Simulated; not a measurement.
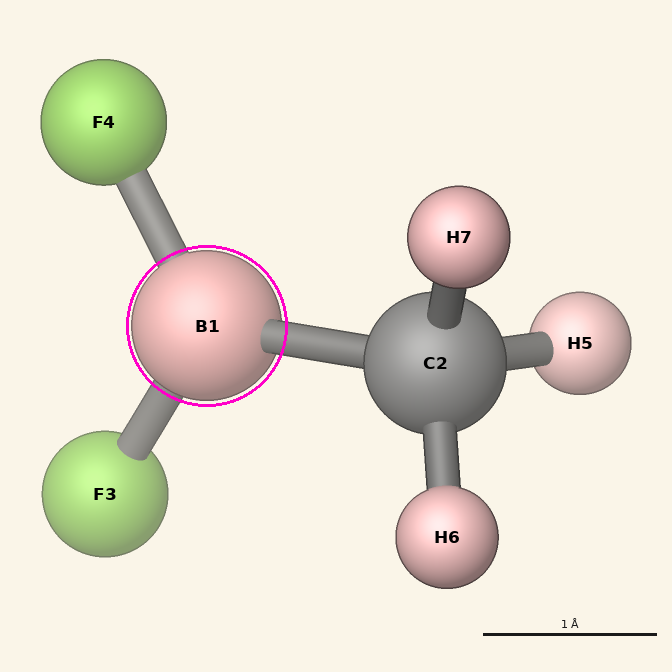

Orthographic view. Depth is shown by fading: the farther an atom, the more it takes the colour of the background. The computed structure is the end point of a PBE0-D4/def2-TZVP optimisation.

Name the neighbours of the circled atom.

Answer. The circled atom is B1; it is bonded to C2, F3, F4.

Of C2 and H5, which is nearer the viewer?

Answer. C2; the bond to H5 points away from the viewer, so it looks shorter than its 1.10 Å.

Which atom is farthest from the viewer?

Answer. F3, 1.1 Å behind the mean position.

Timing: the PBE0-D4/def2-TZVP relaxation behind this (7 atoms in its input) took 4.3 s of wall time on 8 threads of Arm Neoverse V2. The host was shared, and the program was a development build.
